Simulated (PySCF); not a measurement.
# C₇H₁₆Si₂: what the fields show

The calculation's input:

```
{"job": {"kind": "nmr", "xc": "PBE0", "basis": "pcSseg-1"}, "charge": 0, "multiplicity": 1}
C      2.621809    -0.220678     2.611223
C      1.755984     0.215071     1.710205
C      1.762080    -0.200323     0.302785
C      1.390256     0.793025    -0.772352
C      0.486144    -0.365194    -0.494966
C     -0.884125    -0.176649     0.109373
Si    -1.324716    -1.639733     1.261130
C     -1.941751    -0.029382    -0.992707
Si    -1.743463     1.503709    -2.103405
H      3.391183    -0.932066     2.359216
H      2.598601     0.113354     3.633990
H      0.998534     0.933130     1.993535
H      2.562620    -0.892244     0.063983
H      1.973754     0.808719    -1.680616
H      1.068348     1.771348    -0.447432
H      0.509858    -1.172199    -1.221033
H     -0.883983     0.747933     0.695369
H     -1.358593    -2.868747     0.464304
H     -0.335196    -1.761649     2.328533
H     -2.654152    -1.396295     1.827876
H     -2.928886     0.011027    -0.524847
H     -1.938468    -0.930205    -1.611185
H     -0.580294     1.385153    -2.981853
H     -1.607627     2.694465    -1.259117
H     -2.948852     1.632574    -2.926795
```

Command:

```sh
OMP_NUM_THREADS=1 python probes_run.py task.json out
```

Geometry: GFN2-xTB.

Method: PBE0/pcSseg-1, SCF density, gas phase, non-relativistic in PySCF.

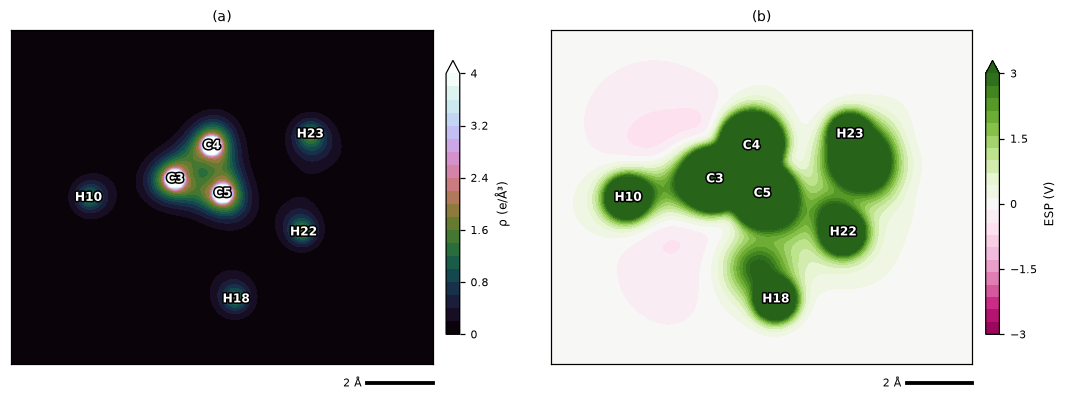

Figure 1. (a) total electron density; (b) molecular electrostatic potential on the plane of atoms C3, C4 and C5.

Q: Describe what can be read from this map.

A: Atoms in the plane: C and H. C–C (1.50 Å): ρ is about 1.6 e/Å³ halfway. C–C (1.51 Å): the density is about 1.6 e/Å³ at the midpoint. In this plane, outside the dense part of the molecule, the potential is most negative (−0.6 V) near C1, which lies off the plane.

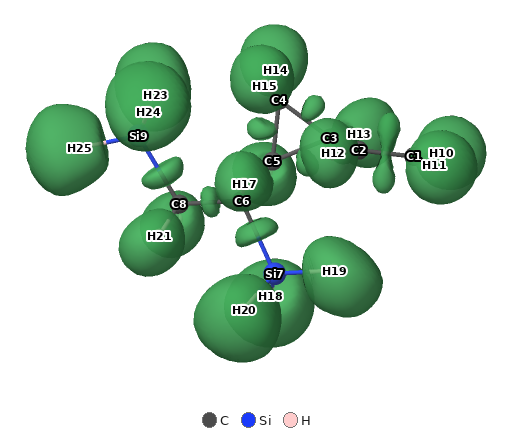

Figure 2. Isosurface of the electron localisation function at 0.85 (green), seen across its widest extent. Core shells and regions of very low density are left out.

Q: What do the ELF domains correspond to?

A: At this value the surface marks out seven regions between bonded C–C atoms (shared pairs), two regions between bonded C–Si atoms (shared pairs) and 16 regions around hydrogen nuclei.


C–C (1.32 Å): the ELF peaks at about 0.90 between the atoms (a short, multiple covalent bond). C–Si (1.90 Å): the ELF peaks at about 0.95 between the atoms: a shared electron pair.

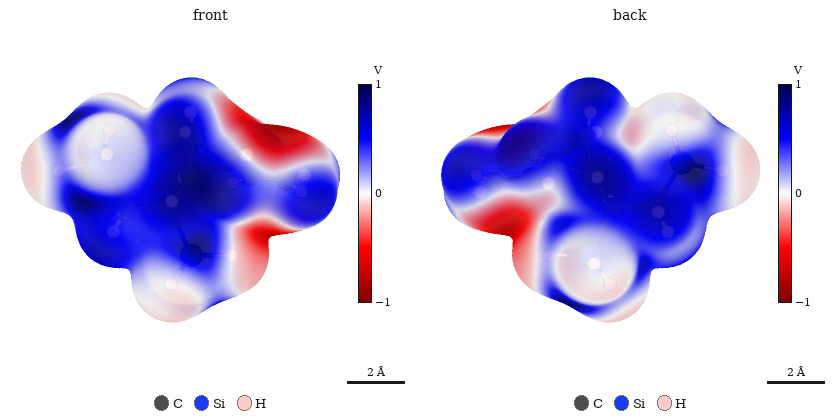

Figure 3. The molecular electrostatic potential painted on the density surface at 0.002 e/bohr³, seen from the front and from behind; the colour scale runs from red (negative) to blue (positive).

Q: Describe the electrostatic potential map.

A: The most negative region (about −0.8 V) lies over the π face of C1 and C2, the most positive (about +0.9 V) over Si7, Si9, H12 and H17.

Run time: the PBE0/pcSseg-1 NMR shielding run behind this (25 atoms in its input) took 2.3 min (wall time) on one thread of Arm Neoverse N1, with a peak memory of 1.1 GiB. The host was shared, so the time is rough.
